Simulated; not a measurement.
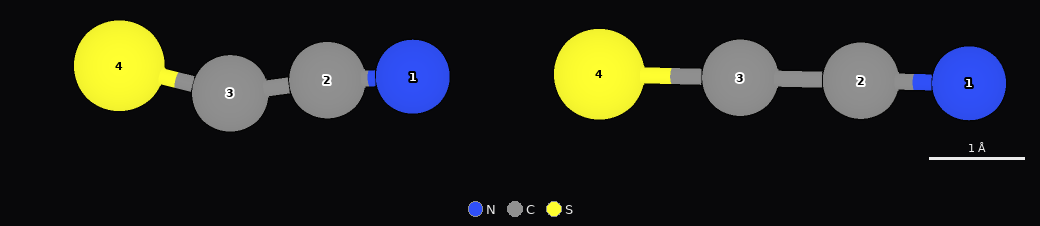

Two geometries of C$_{2}$NS (multiplicity 2), drawn at one scale. One is the start of a relaxation, the other its converged end. A ball-and-stick model, seen at a tilt.

These are results of an electronic-structure code, UKS PBE-D4/def2-SVP, not measurements. Set-up: force threshold 0.03 eV/Å; at most 250 steps.

Which of the two is the end point?

Answer. The right one is the relaxed one. The largest move after the best rigid fit is that of S4, 0.46 Å. By element the largest moves are S 0.46 Å, N 0.41 Å, C 0.20 Å. Near-neighbour distances that change, for instance: C2–S4 2.311 → 2.903 Å, N1–C3 2.037 → 2.539 Å, C3–S4 1.259 → 1.565 Å, N1–C2 0.949 → 1.200 Å. Bond angles that change, for instance: C2–C3–S4 159.3° → 180.0°, N1–C2–C3 174.9° → 180.0°. After 5 geometry steps the energy has fallen by 1290.3 kJ/mol. Largest force component: 49 eV/Å at the start, 0.03 eV/Å at the end.

Timing: the run behind this (4 atoms in its input) needed 64 s of wall time on 2 threads of Arm Neoverse V2. The command was `dft run in.yaml --threads 2 --pin off --events-out ev --progress --plain --max-ram 4352MiB`. The host was shared, and the program was a development build.
